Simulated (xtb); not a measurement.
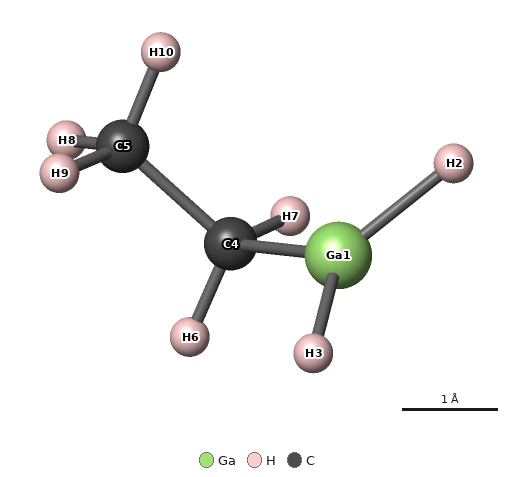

*The structure as given in the input (ball-and-stick view, seen at a tilt; atoms are numbered from 1 in the order of the input). Sticks mark near contacts.*

# C2H7Ga: energy and gradient calculation

The run: energy and gradient calculation of C2H7Ga, SMILES [H][Ga]([H])[CH2]C. Method and program: GFN1-xTB (xtb 6.7.1).

The geometry comes from this level: GFN2-xTB.

Input file (mol.xyz)
```
10
start
Ga     0.755360     1.402270     0.582720
H      2.338680     1.511270     0.581650
H      0.069900     2.832330     0.518890
C     -0.268070    -0.361100     0.577040
C     -0.442860    -0.910150    -0.849860
H     -1.258510    -0.225860     1.033520
H      0.262960    -1.108690     1.182790
H     -0.981670    -1.858450    -0.837480
H     -1.003620    -0.206640    -1.468030
H      0.527830    -1.074970    -1.321250
```

Hardware: 1 thread of Intel Xeon (Granite Rapids), 128 GiB of memory available, shared host.

Run as:
```bash
xtb mol.xyz --grad --gfn 1 --json --parallel 1 > run.log
```

Log
```
* xtb version 6.7.1
   ID    Z sym.   atoms
    1   31 Ga     1
    2    1 H      2, 3, 6-10
    3    6 C      4, 5

           -------------------------------------------------
          |                Calculation Setup                |
           -------------------------------------------------

          program call               : xtb mol.xyz --grad --gfn 1 --json --parallel 1
          coordinate file            : mol.xyz
          omp threads                :                     1

           -------------------------------------------------
          |                 G F N 1 - x T B                 |
           -------------------------------------------------

      * Hamiltonian:
        H0-scaling (s, p, d)           1.850000    2.250000    2.000000
        zeta-weighting                 0.000000
      * Dispersion:
        s8                             2.400000
        a1                             0.630000
        a2                             5.000000
        s9                             0.000000
      * Repulsion:
        kExp                           1.500000
        rExp                           1.000000
      * Coulomb:
        alpha                          2.000000
        third order                    atomic
        anisotropic                    false
      * Halogen bond correction:
        rad-scale                      1.300000
        damping                        0.440000

          ...................................................
          :                      SETUP                      :
          :.................................................:
          :  # basis functions                  32          :
          :  # atomic orbitals                  31          :
          :  # shells                           21          :
          :  # electrons                        18          :
          :  # halogen bonds                     0          :
          :  max. iterations                   250          :
          :  Hamiltonian                  GFN1-xTB          :
          :  restarted?                      false          :
          :  GBSA solvation                  false          :
          :  PC potential                    false          :
          :  electronic temp.          300.0000000     K    :
          :  accuracy                    1.0000000          :
          :  -> integral cutoff          0.2500000E+02      :
          :  -> integral neglect         0.1000000E-07      :
          :  -> SCF convergence          0.1000000E-05 Eh   :
          :  -> wf. convergence          0.2000000E-04 e    :
          :  Broyden damping             0.4000000          :
          :  net charge                          0          :
          :  unpaired electrons                  0          :
          ...................................................

 iter      E             dE          RMSdq      gap      omega  full diag
   1     -9.3767884 -0.937679E+01  0.683E+00    5.82       0.0  T
   2     -9.4019907 -0.252023E-01  0.424E+00    6.17       1.0  T
   3     -9.4023504 -0.359751E-03  0.596E-01    5.86       1.0  T
   4     -9.4034343 -0.108389E-02  0.145E-01    6.02       1.0  T
   5     -9.4034827 -0.483654E-04  0.120E-02    6.03       2.6  T
   6     -9.4034831 -0.466768E-06  0.220E-03    6.03      14.4  T
   7     -9.4034832 -0.126855E-07  0.655E-04    6.03      48.3  T
   8     -9.4034832 -0.805088E-09  0.164E-04    6.03     192.4  T
   9     -9.4034832 -0.696776E-10  0.333E-05    6.03     949.9  T

   *** convergence criteria satisfied after 9 iterations ***

         #    Occupation            Energy/Eh            Energy/eV
      -------------------------------------------------------------
         1        2.0000           -0.6372028             -17.3392
       ...           ...                  ...                  ...
         3        2.0000           -0.5527832             -15.0420
         4        2.0000           -0.5389277             -14.6650
         5        2.0000           -0.5203282             -14.1589
         6        2.0000           -0.4894487             -13.3186
         7        2.0000           -0.4785222             -13.0213
         8        2.0000           -0.4416957             -12.0192
         9        2.0000           -0.4135035             -11.2520 (HOMO)
        10                         -0.1920220              -5.2252 (LUMO)
        11                         -0.1789818              -4.8703
        12                         -0.1344839              -3.6595
        13                         -0.1263180              -3.4373
        14                         -0.1142116              -3.1079
       ...                                ...                  ...
        31                          0.8113234              22.0772
      -------------------------------------------------------------
                  HL-Gap            0.2214816 Eh            6.0268 eV
             Fermi-level           -0.3027628 Eh           -8.2386 eV

 SCC (total)                   0 d,  0 h,  0 min,  0.005 sec
 SCC setup                      ...        0 min,  0.000 sec (  1.163%)
 Dispersion                     ...        0 min,  0.000 sec (  0.494%)
 classical contributions        ...        0 min,  0.000 sec (  0.217%)
 integral evaluation            ...        0 min,  0.001 sec ( 24.735%)
 iterations                     ...        0 min,  0.001 sec ( 24.501%)
 molecular gradient             ...        0 min,  0.002 sec ( 47.279%)
 printout                       ...        0 min,  0.000 sec (  1.517%)

         :::::::::::::::::::::::::::::::::::::::::::::::::::::
         ::                     SUMMARY                     ::
         :::::::::::::::::::::::::::::::::::::::::::::::::::::
         :: total energy              -9.298952097606 Eh    ::
         :: gradient norm              0.014149492080 Eh/a0 ::
         :: HOMO-LUMO gap              6.026820343689 eV    ::
         ::.................................................::
         :: SCC energy                -9.403483154915 Eh    ::
         :: -> electrostatic           0.005474525251 Eh    ::
         :: repulsion energy           0.106905642213 Eh    ::
         :: dispersion energy         -0.002374584904 Eh    ::
         :: halogen bond corr.         0.000000000000 Eh    ::
         :: add. restraining           0.000000000000 Eh    ::
         :: total charge              -0.000000000000 e     ::
         :::::::::::::::::::::::::::::::::::::::::::::::::::::

           -------------------------------------------------
          |                Property Printout                |
           -------------------------------------------------

    * Orbital Energies and Occupations

         #    Occupation            Energy/Eh            Energy/eV
      -------------------------------------------------------------
         1        2.0000           -0.6372028             -17.3392
         2        2.0000           -0.5970469             -16.2465
         3        2.0000           -0.5527832             -15.0420
         4        2.0000           -0.5389277             -14.6650
         5        2.0000           -0.5203282             -14.1589
         6        2.0000           -0.4894487             -13.3186
         7        2.0000           -0.4785222             -13.0213
         8        2.0000           -0.4416957             -12.0192
         9        2.0000           -0.4135035             -11.2520 (HOMO)
        10                         -0.1920220              -5.2252 (LUMO)
        11                         -0.1789818              -4.8703
        12                         -0.1344839              -3.6595
        13                         -0.1263180              -3.4373
        14                         -0.1142116              -3.1079
        15                         -0.1096678              -2.9842
        16                         -0.0866143              -2.3569
        17                         -0.0525647              -1.4304
        18                         -0.0512432              -1.3944
        19                         -0.0262017              -0.7130
        20                         -0.0075488              -0.2054
       ...                                ...                  ...
        31                          0.8113234              22.0772
      -------------------------------------------------------------
                  HL-Gap            0.2214816 Eh            6.0268 eV
             Fermi-level           -0.3027628 Eh           -8.2386 eV

  Mulliken/CM5 charges         n(s)   n(p)   n(d)
     1Ga    0.35036  0.23019   1.324  1.195  0.131
     2H    -0.13203 -0.07992   1.132  0.000  0.000
     3H    -0.13196 -0.07986   1.132  0.000  0.000
     4C    -0.16384 -0.26178   1.035  3.129  0.000
     5C    -0.06120 -0.21030   1.003  3.058  0.000
     6H     0.03136  0.08539   0.969  0.000  0.000
     7H     0.03155  0.08559   0.968  0.000  0.000
     8H     0.02409  0.07515   0.976  0.000  0.000
     9H     0.02571  0.07764   0.974  0.000  0.000
    10H     0.02595  0.07791   0.974  0.000  0.000

Wiberg/Mayer (AO) data.
largest (>0.10) Wiberg bond orders for each atom

 ---------------------------------------------------------------------------
     #   Z sym  total        # sym  WBO       # sym  WBO       # sym  WBO
 ---------------------------------------------------------------------------
     1  31 Ga   2.797 --     4 C    0.902     2 H    0.867     3 H    0.866
     2   1 H    0.986 --     1 Ga   0.867
     3   1 H    0.986 --     1 Ga   0.866
     4   6 C    3.952 --     5 C    1.007     6 H    0.951     7 H    0.951
                             1 Ga   0.902
     5   6 C    3.998 --     4 C    1.007     8 H    0.984     9 H    0.976
                            10 H    0.976
     6   1 H    1.005 --     4 C    0.951
     7   1 H    1.005 --     4 C    0.951
     8   1 H    1.009 --     5 C    0.984
     9   1 H    1.005 --     5 C    0.976
    10   1 H    1.005 --     5 C    0.976
 ---------------------------------------------------------------------------

Topologies differ in total number of bonds
Writing topology from bond orders to xtbtopo.mol

 dipole moment from electron density (au)
     X       Y       Z
  -0.2605  -0.4474   0.0289  total (Debye):    1.318

           -------------------------------------------------
          | TOTAL ENERGY               -9.298952097606 Eh   |
          | GRADIENT NORM               0.014149492080 Eh/α |
          | HOMO-LUMO GAP               6.026820343689 eV   |
           -------------------------------------------------

------------------------------------------------------------------------
------------------------------------------------------------------------
 total:
 *  cpu-time:     0 d,  0 h,  0 min,  0.010 sec
 * ratio c/w:     1.000 speedup
 SCF:
 *  cpu-time:     0 d,  0 h,  0 min,  0.005 sec
 * ratio c/w:     0.997 speedup
```

Standard error
```
normal termination of xtb
```

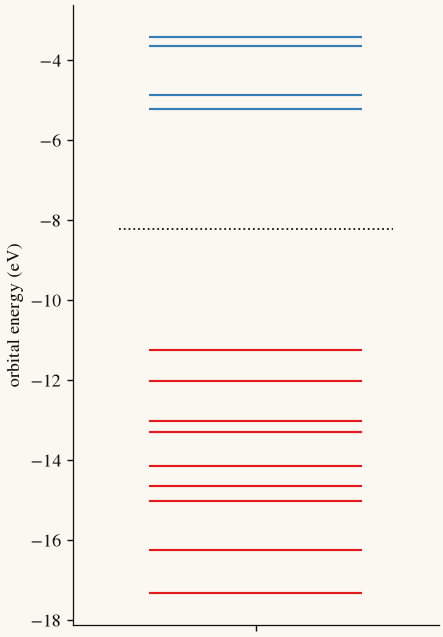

*Orbital energies near the frontier; the dotted line parts filled from empty levels, and levels within 0.02 eV of each other stand side by side.*

Highest filled −11.25 eV, lowest empty −5.23 eV, 6.02 eV apart.

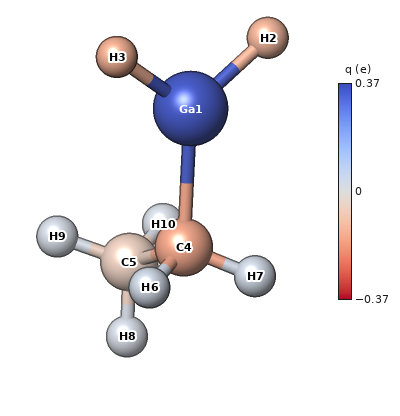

*Mulliken charges, as the colour of each atom (ball-and-stick view, seen at an oblique angle; atoms are numbered from 1 in the order of the input).*

By element: Ga +0.35, H −0.13 to +0.03 and C −0.16 to −0.06 e.

Results in brief

```tsv
quantity	value
outcome	converged
electrons treated	18
total energy	−9.298952 hartree
dispersion energy	−0.002375 hartree
basis functions	32
largest force	0.487 eV/Å
HOMO	−11.25 eV
LUMO	−5.23 eV
dipole moment	1.32 D
peak memory	0.07 GiB
```
